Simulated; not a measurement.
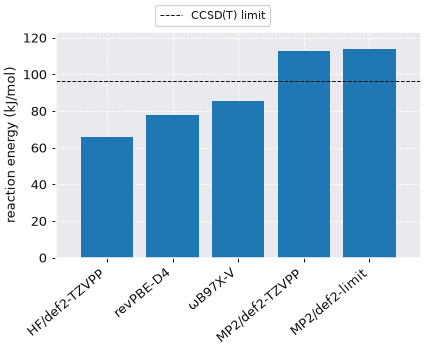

Electronic reaction energy of AlH₂OCl ([OH][AlH][Cl]) + Cl ([Cl]) [doublet] → AlHOCl ([O][AlH][Cl]) [doublet] + HCl (Cl) (SMILES in brackets) at several levels (functionals in def2-TZVPP unless a basis is named), isolated molecules at PBE0-D4 triple-zeta geometries, minima by their frequencies, no zero-point or thermal terms. The line is frozen-core CCSD(T) at the basis limit (MP2 extrapolated from triple and quadruple zeta, plus CCSD(T) less MP2 in a smaller set). The distance of MP2/def2-TZVPP to the limit includes basis error.

Q: Which level comes closest to the line (CCSD(T) limit), and which misses most?

A: Closest ωB97X-V (85.7 kJ/mol), against 96.4 kJ/mol; farthest HF/def2-TZVPP (65.7 kJ/mol).

Q: What range do the values span, the line included?

A: From 65.7 kJ/mol (HF/def2-TZVPP) to 114.1 kJ/mol (MP2/def2-limit).
